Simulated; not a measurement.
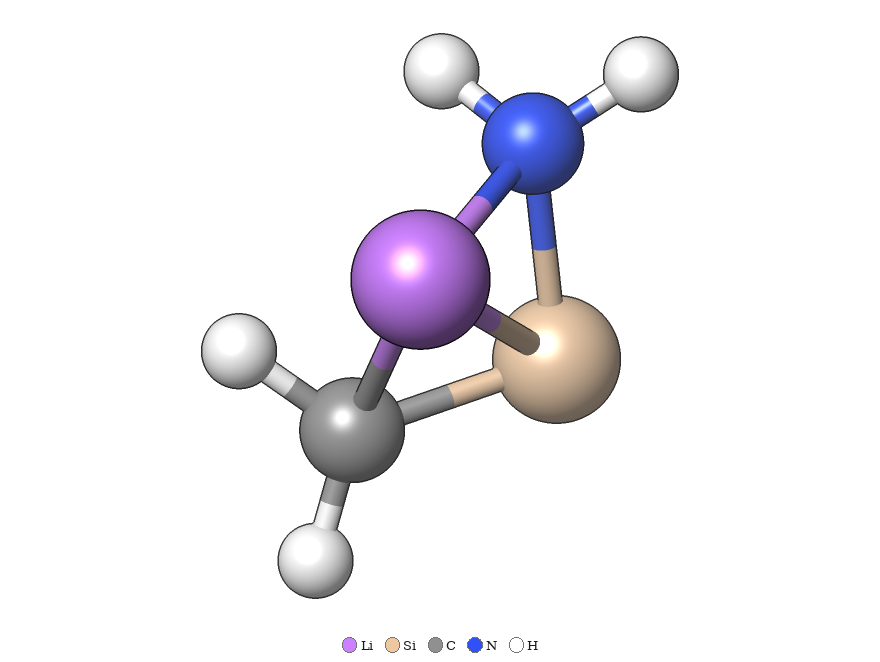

The computed structure is the end point of a PBE0-D4/def2-TZVP optimisation. No frequency run is at hand to confirm it as a minimum. Properties computed with RKS PBE0-D4/def2-TZVPP.

Computed properties:

The species is CH₄LiNSi.
- HOMO energy (Kohn–Sham orbital): −5.48 eV
- LUMO energy (Kohn–Sham orbital): −0.83 eV
- HOMO–LUMO gap: 4.65 eV
- dispersion correction: −12.9 kJ/mol

Cost: the PBE0-D4/def2-TZVPP run behind this (8 atoms in its input) took 2.6 s of wall time on 2 threads of Intel Xeon Platinum 8488C. The host was shared, so the time is rough. The program was a development build.
